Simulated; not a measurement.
# Run report: C4H9NO, single-point calculation

C4H9NO (isobutyramide), SMILES CC(C)C(N)=O, computed with MP2/3-21G, RHF.

The geometry comes from this level: PBE0-D4/def2-TZVP.

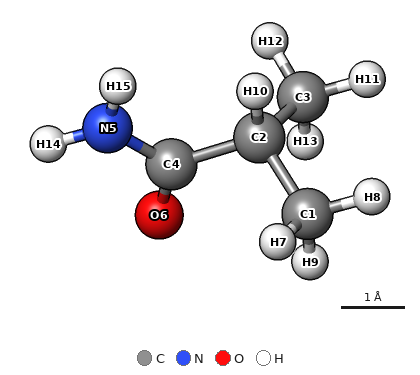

*The input geometry (ball-and-stick view, seen at a tilt; atoms are numbered from 1 in the order of the input).*

## Summary

| quantity | value |
| --- | --- |
| outcome | converged |
| total energy | −285.045315 hartree |
| SCF energy | −284.457329 hartree |
| MP2 energy | −285.045315 hartree |
| correlation energy | −0.587986 hartree |
| basis functions | 72 |
| SCF solution under orbital rotations | stable |
| hardware | 1 thread of Arm Neoverse V2, 24 GiB of memory available, shared host |
| wall time | 0.7 s |
| peak memory | 0.12 GiB |

## The input
```yaml
crystal:
  periodic: [false, false, false]
  atoms:
    - symbol: C
      position_ang: [-0.886460, -1.357010, -0.008470]
    - symbol: C
      position_ang: [0.152860, -0.266160, -0.234370]
    - symbol: C
      position_ang: [-0.079560, 0.457610, -1.554600]
    - symbol: C
      position_ang: [0.073040, 0.738840, 0.904030]
    - symbol: "N"
      position_ang: [1.195520, 0.871210, 1.652710]
    - symbol: O
      position_ang: [-0.932250, 1.380650, 1.127590]
    - symbol: H
      position_ang: [-0.703740, -1.901350, 0.921020]
    - symbol: H
      position_ang: [-0.871810, -2.074040, -0.832480]
    - symbol: H
      position_ang: [-1.881810, -0.912820, 0.049390]
    - symbol: H
      position_ang: [1.150520, -0.720400, -0.246730]
    - symbol: H
      position_ang: [-0.062300, -0.250830, -2.385950]
    - symbol: H
      position_ang: [0.684080, 1.217250, -1.737480]
    - symbol: H
      position_ang: [-1.052270, 0.952510, -1.538420]
    - symbol: H
      position_ang: [1.189140, 1.524130, 2.417280]
    - symbol: H
      position_ang: [2.025040, 0.340410, 1.466470]
basis:
  gaussian: {orbitals: 3-21G.json}
correlation: {method: mp2, frozen_orbitals: {C: 1, H: 0, "N": 1, O: 1}}
scf: {omitted_lower_state_checks: [cluster_reference, increment]}
```

Launched with:
```bash
dft run molecule.yaml --threads 1 --pin off --max-ram 3480MiB --events-out events.jsonl --progress --plain --runs-dir runs
```

## The program's output
```
Functional definition: HF
  name "HF"
  exchange = exact_x
  correlation = 0
these checks for a lower state are left out or cut short: cluster_reference, increment
909 factors; integrals over basis functions are off by at most 9.1e-4 eV
mean field evaluation 1: about -7736.0138 eV, gradient 4.2e1 eV
mean field evaluation 2: about -7736.5689 eV, gradient 4.2e1 eV
mean field evaluation 4: about -7740.4050 eV, gradient 4.4e0 eV
mean field evaluation 8: about -7740.4763 eV, gradient 4.6e-1 eV
mean field -7740.47824430 eV, -284.4573287935 hartree, gradient 2.4e-6 eV, S^2 0.000000; 0 other end points of the search recorded, 0 dependent functions left out
6 core orbitals not correlated: weight in the atoms' cores, before any rotation towards them, 1.000 or more for the frozen orbitals, at most 0.000 for the correlated occupied ones
reference -7740.47824430 eV, -284.4573287935 hartree; 18, 18 occupied and 48, 48 virtual orbitals, 909 factors
second order -15.99991010 eV of doubles, -0.00000000 eV of singles
Total energy: -7756.47815440 eV, -285.0453146446 hartree
Checks for a lower state left out: cluster_reference, increment
```
